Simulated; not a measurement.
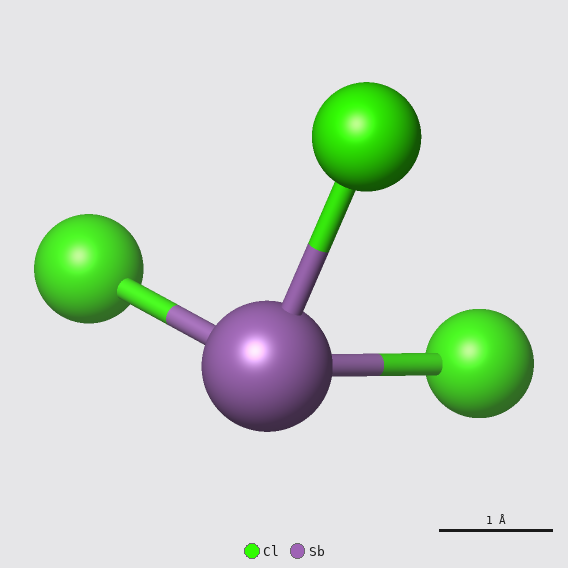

The picture comes from a calculation with the program.

The picture shows a molecular structure as a ball-and-stick model.

Geometry: moved along internal coordinates away from the minimum.

What does the picture show?

The molecule is SbCl3. As SMILES it reads `[Cl][Sb]([Cl])[Cl]`. Coordination: 1 Sb trigonal pyramidal.

Time and hardware: the run behind this (4 atoms in its input) needed 0.8 s on 4 threads (processor not recorded). The program was a development build.
